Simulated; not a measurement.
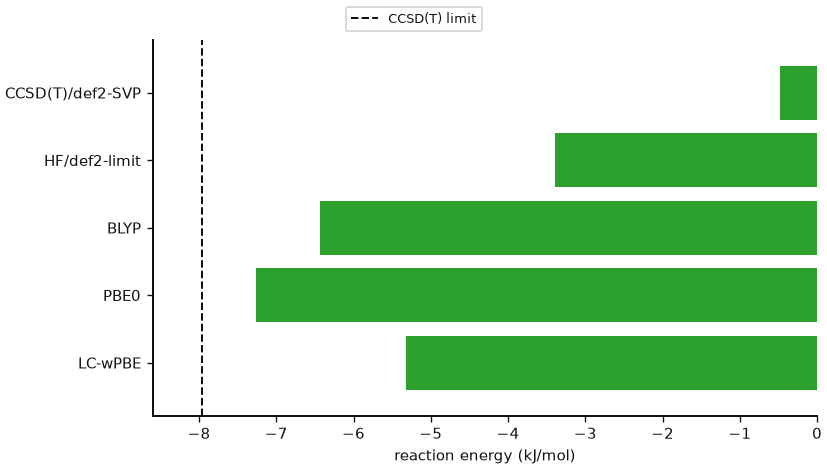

Electronic reaction energy of GeCl₂F₂ ([F][Ge]([F])([Cl])[Cl]) + HBr (Br) → GeBrClF₂ ([F][Ge]([F])([Cl])[Br]) + HCl (Cl) (SMILES in brackets) at several levels (functionals in def2-TZVPP unless a basis is named), isolated molecules at PBE0-D4 triple-zeta geometries, minima by their frequencies, no zero-point or thermal terms. The line is frozen-core CCSD(T) at the basis limit (MP2 extrapolated from triple and quadruple zeta, plus CCSD(T) less MP2 in a smaller set). The distance of CCSD(T)/def2-SVP to the limit includes basis error.

What range do the values span, the line included?

From −8.0 kJ/mol (CCSD(T) limit) to −0.5 kJ/mol (CCSD(T)/def2-SVP).

Give the values.

| level | kJ/mol | less CCSD(T) limit |
| --- | --- | --- |
| CCSD(T)/def2-SVP | −0.5 | 7.5 |
| HF/def2-limit | −3.4 | 4.6 |
| BLYP | −6.4 | 1.5 |
| PBE0 | −7.3 | 0.7 |
| LC-wPBE | −5.3 | 2.6 |
| CCSD(T) limit | −8.0 | 0.0 |

Caveats: no scalar relativity up to krypton; outer-core shells are correlated without core-valence functions, which makes the correlated values less sure.
